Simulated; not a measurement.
# Run report: C$_{2}$H$_{7}$AlClF, geometry relaxation (part 3 of 3)

The same run, continued: C$_{2}$H$_{7}$AlClF; RKS PBE0-D4/def2-TZVP. The geometry is a transition state displaced along its imaginary mode. The reaction was set up to form Al1–Cl6 and C2–H5 and to break Al1–C2 and H5–Cl6 (atoms counted from 1 in the order of the input); sticks are drawn by distance alone.

Geometry of the input (Å):
```
Al -0.4447  -0.4003  0.2345
C  1.1491  0.2432  1.1124
C  -0.4955  -0.7604  -1.6857
F  -1.5554  -1.1765  1.2198
H  -0.3286  1.7156  0.9213
Cl -1.3970  2.0178  0.4469
H  1.8573  0.6419  0.4240
H  1.5590  -0.6808  1.5720
H  1.1184  0.9733  1.9770
H  -0.0170  0.0290  -2.2660
H  0.0660  -1.6828  -1.8812
H  -1.5116  -0.9201  -2.0750
```

Trajectory as extended XYZ, continued
```
12
Properties=species:S:1:pos:R:3:forces:R:3 step=22 energy=-24017.91356
Al   -0.2576   -0.3319    0.2285    0.0156   0.1225  -0.0023
C     1.4464    0.0272    1.1039    0.0087  -0.0627   0.0109
C    -0.4893   -0.8092   -1.6454   -0.0152  -0.0577   0.0097
F    -1.5524   -0.5827    1.2604   -0.0302  -0.0406   0.0311
H    -1.8085    1.9695    1.1938    0.2861   0.0262  -0.5082
Cl   -1.1423    2.2019    0.0959   -0.2826  -0.0127   0.4733
H     2.1013    0.6504    0.4871   -0.0065  -0.0112   0.0026
H     1.9873   -0.9049    1.3029    0.0114   0.0175  -0.0091
H     1.3131    0.5284    2.0674   -0.0062  -0.0025  -0.0297
H     0.1426   -0.2019   -2.3013   -0.0037  -0.0034   0.0150
H    -0.2137   -1.8551   -1.8218    0.0007   0.0201  -0.0038
H    -1.5268   -0.6916   -1.9715    0.0220   0.0045   0.0105
12
Properties=species:S:1:pos:R:3:forces:R:3 step=23 energy=-24017.93189
Al   -0.2509   -0.2732    0.2338    0.0076  -0.1806  -0.0108
C     1.4690    0.0110    1.0988   -0.0449   0.0768  -0.0695
C    -0.4954   -0.7980   -1.6266    0.0598   0.1163   0.0758
F    -1.5476   -0.5505    1.2636   -0.0086   0.1111  -0.0076
H    -1.9206    1.8593    1.0701    0.0007  -0.0344  -0.0221
Cl   -1.1168    2.2809    0.1566   -0.0070  -0.0382   0.0292
H     2.1313    0.6205    0.4769    0.0208   0.0201   0.0175
H     1.9885   -0.9345    1.2811   -0.0164  -0.0267   0.0245
H     1.3464    0.5149    2.0603    0.0549  -0.0014   0.0366
H     0.1361   -0.1988   -2.2897   -0.0260  -0.0012  -0.0365
H    -0.2069   -1.8429   -1.7769   -0.0194  -0.0278   0.0076
H    -1.5330   -0.6888   -1.9481   -0.0215  -0.0139  -0.0447
12
Properties=species:S:1:pos:R:3:forces:R:3 step=24 energy=-24017.93241
Al   -0.2504   -0.2728    0.2337    0.0087  -0.1742  -0.0123
C     1.4696    0.0109    1.0988   -0.0440   0.0753  -0.0686
C    -0.4952   -0.7978   -1.6265    0.0592   0.1138   0.0747
F    -1.5476   -0.5472    1.2633   -0.0117   0.1059  -0.0043
H    -1.9225    1.8566    1.0693    0.0031  -0.0345  -0.0242
Cl   -1.1180    2.2805    0.1573   -0.0079  -0.0359   0.0297
H     2.1324    0.6199    0.4770    0.0203   0.0195   0.0171
H     1.9883   -0.9349    1.2815   -0.0158  -0.0263   0.0242
H     1.3472    0.5150    2.0603    0.0540  -0.0014   0.0362
H     0.1364   -0.1992   -2.2900   -0.0255  -0.0012  -0.0356
H    -0.2074   -1.8429   -1.7766   -0.0191  -0.0275   0.0071
H    -1.5328   -0.6881   -1.9480   -0.0215  -0.0136  -0.0440
12
Properties=species:S:1:pos:R:3:forces:R:3 step=25 energy=-24017.94132
Al   -0.2356   -0.2723    0.2383   -0.0375   0.0034   0.0264
C     1.4836    0.0099    1.1035    0.0081   0.0023   0.0055
C    -0.4949   -0.7870   -1.6198   -0.0030  -0.0039  -0.0108
F    -1.5502   -0.4872    1.2651    0.0175   0.0159  -0.0167
H    -1.9710    1.7870    1.0066    0.0049  -0.0499  -0.0024
Cl   -1.1241    2.2765    0.1692    0.0099   0.0251  -0.0121
H     2.1566    0.6151    0.4886   -0.0039  -0.0003  -0.0025
H     1.9928   -0.9426    1.2861   -0.0031  -0.0003   0.0010
H     1.3720    0.5077    2.0703    0.0110   0.0001   0.0025
H     0.1260   -0.1944   -2.2986   -0.0002   0.0034   0.0078
H    -0.2189   -1.8357   -1.7759   -0.0028   0.0033   0.0053
H    -1.5362   -0.6770   -1.9333   -0.0009   0.0009  -0.0041
12
Properties=species:S:1:pos:R:3:forces:R:3 step=26 energy=-24017.93825 accepted=F
Al   -0.2330   -0.2418    0.2440    0.1206   0.0353  -0.0568
C     1.4919    0.0121    1.1068    0.0069  -0.0177   0.0261
C    -0.5021   -0.7706   -1.6083   -0.0253  -0.0248  -0.0157
F    -1.5571   -0.4157    1.2691   -0.0699   0.0126   0.0175
H    -1.9688    1.6127    0.9179    0.3926   0.3199  -0.3120
Cl   -1.1249    2.3081    0.1887   -0.4041  -0.3469   0.3249
H     2.1763    0.6021    0.4895   -0.0195  -0.0075  -0.0055
H     1.9820   -0.9507    1.2904   -0.0045   0.0109  -0.0029
H     1.3943    0.5136    2.0734    0.0028  -0.0006  -0.0049
H     0.1234   -0.1925   -2.2955   -0.0002   0.0043   0.0250
H    -0.2391   -1.8245   -1.7540   -0.0022   0.0114   0.0072
H    -1.5427   -0.6529   -1.9221    0.0027   0.0031  -0.0029
12
Properties=species:S:1:pos:R:3:forces:R:3 step=27 energy=-24017.94502
Al   -0.2366   -0.2561    0.2384    0.0303   0.0147  -0.0260
C     1.4841    0.0126    1.1055    0.0027  -0.0060   0.0160
C    -0.4976   -0.7810   -1.6164   -0.0130  -0.0178  -0.0091
F    -1.5589   -0.4447    1.2619   -0.0190   0.0089   0.0157
H    -1.9453    1.6971    0.9872    0.0746   0.0371  -0.0830
Cl   -1.1350    2.2891    0.1694   -0.0745  -0.0538   0.0814
H     2.1623    0.6101    0.4888   -0.0068  -0.0026  -0.0039
H     1.9843   -0.9446    1.2896   -0.0044   0.0038  -0.0033
H     1.3797    0.5129    2.0719    0.0046   0.0008  -0.0031
H     0.1278   -0.1955   -2.2972    0.0022   0.0032   0.0093
H    -0.2273   -1.8323   -1.7657   -0.0004   0.0077   0.0043
H    -1.5376   -0.6676   -1.9336    0.0037   0.0041   0.0017
12
Properties=species:S:1:pos:R:3:forces:R:3 step=28 energy=-24017.94612
Al   -0.2330   -0.2414    0.2360    0.0028  -0.0032   0.0003
C     1.4877    0.0130    1.1067    0.0022   0.0039   0.0005
C    -0.4988   -0.7775   -1.6147   -0.0017   0.0021  -0.0026
F    -1.5607   -0.4168    1.2598   -0.0072  -0.0107   0.0089
H    -1.9459    1.6509    0.9701    0.0126  -0.0015  -0.0150
Cl   -1.1469    2.2885    0.1790   -0.0089   0.0104   0.0062
H     2.1709    0.6019    0.4872   -0.0002  -0.0025  -0.0015
H     1.9782   -0.9485    1.2927   -0.0018   0.0002  -0.0013
H     1.3891    0.5178    2.0713   -0.0008  -0.0006  -0.0016
H     0.1321   -0.1993   -2.2967    0.0014  -0.0012   0.0013
H    -0.2352   -1.8311   -1.7573    0.0006   0.0006   0.0016
H    -1.5372   -0.6576   -1.9342    0.0011   0.0025   0.0032
12
Properties=species:S:1:pos:R:3:forces:R:3 step=29 energy=-24017.94634
Al   -0.2316   -0.2410    0.2376    0.0000  -0.0046   0.0015
C     1.4892    0.0141    1.1073    0.0018  -0.0004  -0.0002
C    -0.4999   -0.7748   -1.6133    0.0007   0.0000  -0.0009
F    -1.5599   -0.4186    1.2614    0.0020   0.0024  -0.0019
H    -1.9454    1.6346    0.9585   -0.0014  -0.0010  -0.0004
Cl   -1.1499    2.2920    0.1802   -0.0012   0.0010   0.0006
H     2.1735    0.5986    0.4849   -0.0008   0.0001  -0.0006
H     1.9774   -0.9482    1.2962   -0.0013  -0.0002   0.0005
H     1.3922    0.5224    2.0701   -0.0002   0.0007  -0.0014
H     0.1362   -0.2017   -2.2947    0.0001   0.0002   0.0009
H    -0.2445   -1.8305   -1.7552   -0.0008  -0.0001   0.0009
H    -1.5372   -0.6468   -1.9330    0.0010   0.0020   0.0011
12
Properties=species:S:1:pos:R:3:forces:R:3 step=30 energy=-24017.94637
Al   -0.2299   -0.2410    0.2384    0.0008   0.0013  -0.0025
C     1.4910    0.0141    1.1073    0.0014  -0.0014  -0.0015
C    -0.4999   -0.7732   -1.6126    0.0029  -0.0015   0.0000
F    -1.5588   -0.4173    1.2616   -0.0019  -0.0010   0.0022
H    -1.9490    1.6258    0.9537    0.0020   0.0029  -0.0018
Cl   -1.1549    2.2924    0.1814   -0.0027  -0.0029   0.0026
H     2.1763    0.5946    0.4824   -0.0006   0.0005   0.0004
H     1.9770   -0.9486    1.2997   -0.0006   0.0001   0.0015
H     1.3950    0.5262    2.0681    0.0004   0.0008  -0.0005
H     0.1406   -0.2042   -2.2933   -0.0008  -0.0002   0.0004
H    -0.2513   -1.8306   -1.7541   -0.0018   0.0006  -0.0004
H    -1.5361   -0.6382   -1.9328    0.0012   0.0009  -0.0001
12
Properties=species:S:1:pos:R:3:forces:R:3 step=31 energy=-24017.94639
Al   -0.2293   -0.2413    0.2385   -0.0013   0.0013  -0.0012
C     1.4917    0.0143    1.1070    0.0008  -0.0006  -0.0013
C    -0.4995   -0.7726   -1.6126    0.0022  -0.0012  -0.0001
F    -1.5581   -0.4184    1.2619    0.0004  -0.0008   0.0006
H    -1.9508    1.6232    0.9537    0.0003   0.0015   0.0001
Cl   -1.1575    2.2921    0.1824   -0.0002  -0.0024   0.0008
H     2.1777    0.5921    0.4804   -0.0003   0.0002   0.0006
H     1.9764   -0.9484    1.3026   -0.0006   0.0005   0.0013
H     1.3961    0.5296    2.0662    0.0007   0.0006   0.0000
H     0.1441   -0.2065   -2.2926   -0.0008  -0.0004   0.0003
H    -0.2557   -1.8312   -1.7539   -0.0019   0.0013  -0.0002
H    -1.5349   -0.6329   -1.9337    0.0009   0.0002  -0.0008
12
Properties=species:S:1:pos:R:3:forces:R:3 step=32 energy=-24017.94642
Al   -0.2283   -0.2435    0.2386   -0.0038   0.0058   0.0017
C     1.4925    0.0159    1.1062    0.0011  -0.0017   0.0005
C    -0.4988   -0.7716   -1.6133   -0.0005  -0.0021  -0.0024
F    -1.5564   -0.4238    1.2624    0.0031  -0.0021  -0.0020
H    -1.9543    1.6185    0.9559   -0.0012  -0.0008   0.0026
Cl   -1.1610    2.2892    0.1866    0.0017   0.0001  -0.0024
H     2.1805    0.5860    0.4746   -0.0006  -0.0014   0.0013
H     1.9743   -0.9463    1.3114    0.0002   0.0027   0.0007
H     1.3976    0.5405    2.0604    0.0003  -0.0011  -0.0012
H     0.1538   -0.2132   -2.2913   -0.0016  -0.0022   0.0016
H    -0.2683   -1.8332   -1.7542   -0.0020   0.0044  -0.0001
H    -1.5315   -0.6185   -1.9374    0.0033  -0.0017  -0.0003
12
Properties=species:S:1:pos:R:3:forces:R:3 step=33 energy=-24017.94642
Al   -0.2278   -0.2420    0.2380   -0.0011  -0.0071  -0.0009
C     1.4933    0.0166    1.1056    0.0015   0.0055   0.0010
C    -0.4980   -0.7704   -1.6138   -0.0026   0.0013  -0.0063
F    -1.5545   -0.4279    1.2624    0.0007   0.0028   0.0008
H    -1.9551    1.6154    0.9609   -0.0033  -0.0014   0.0018
Cl   -1.1679    2.2873    0.1865    0.0045  -0.0011  -0.0001
H     2.1835    0.5808    0.4711   -0.0004  -0.0024   0.0033
H     1.9718   -0.9458    1.3174   -0.0025   0.0039  -0.0010
H     1.3992    0.5474    2.0565    0.0013  -0.0022  -0.0024
H     0.1611   -0.2184   -2.2908   -0.0036  -0.0044   0.0018
H    -0.2769   -1.8344   -1.7530   -0.0014   0.0076   0.0015
H    -1.5286   -0.6086   -1.9407    0.0068  -0.0025   0.0006
12
Properties=species:S:1:pos:R:3:forces:R:3 step=34 energy=-24017.94643
Al   -0.2282   -0.2427    0.2377   -0.0001  -0.0019   0.0014
C     1.4927    0.0171    1.1055    0.0015   0.0016   0.0003
C    -0.4983   -0.7711   -1.6143   -0.0019   0.0016  -0.0040
F    -1.5549   -0.4279    1.2622    0.0002   0.0002  -0.0006
H    -1.9554    1.6168    0.9604   -0.0004  -0.0005   0.0011
Cl   -1.1637    2.2874    0.1894    0.0007  -0.0003  -0.0012
H     2.1827    0.5822    0.4716   -0.0005  -0.0016   0.0019
H     1.9720   -0.9450    1.3168   -0.0009   0.0022  -0.0004
H     1.3980    0.5471    2.0567    0.0002  -0.0014  -0.0018
H     0.1598   -0.2182   -2.2915   -0.0022  -0.0028   0.0016
H    -0.2754   -1.8346   -1.7535   -0.0009   0.0042   0.0011
H    -1.5291   -0.6111   -1.9410    0.0042  -0.0015   0.0005
```

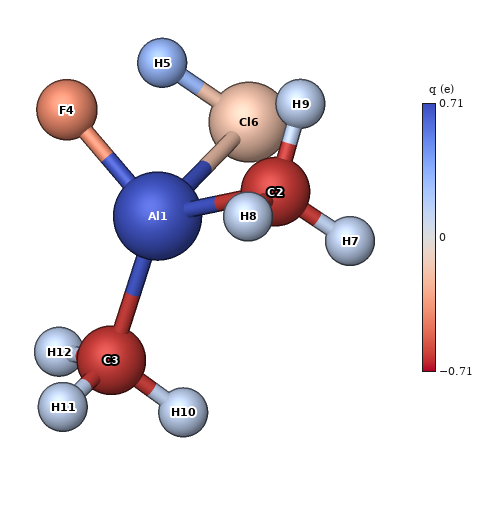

*Mulliken charges, as the colour of each atom (ball-and-stick view, seen at a tilt; atoms are numbered from 1 in the order of the input).*

By element: Al +0.68, C −0.63, F −0.40, H +0.14 to +0.30 and Cl −0.17 e.

Summary

- outcome: converged
- total energy: −24017.9465 eV
- mean-field energy: −24017.7501 eV
- dispersion energy: −0.1963 eV
- SCF solution under orbital rotations: stable
- largest force (length of the vector) at the end: 0.005 eV/Å
- dipole moment: 1.21 D
- hardware: 8 threads of Arm Neoverse V2, 23 GiB of memory available, shared host
- wall time: 58 s (CPU time 6.7 min)
- peak memory: 0.62 GiB
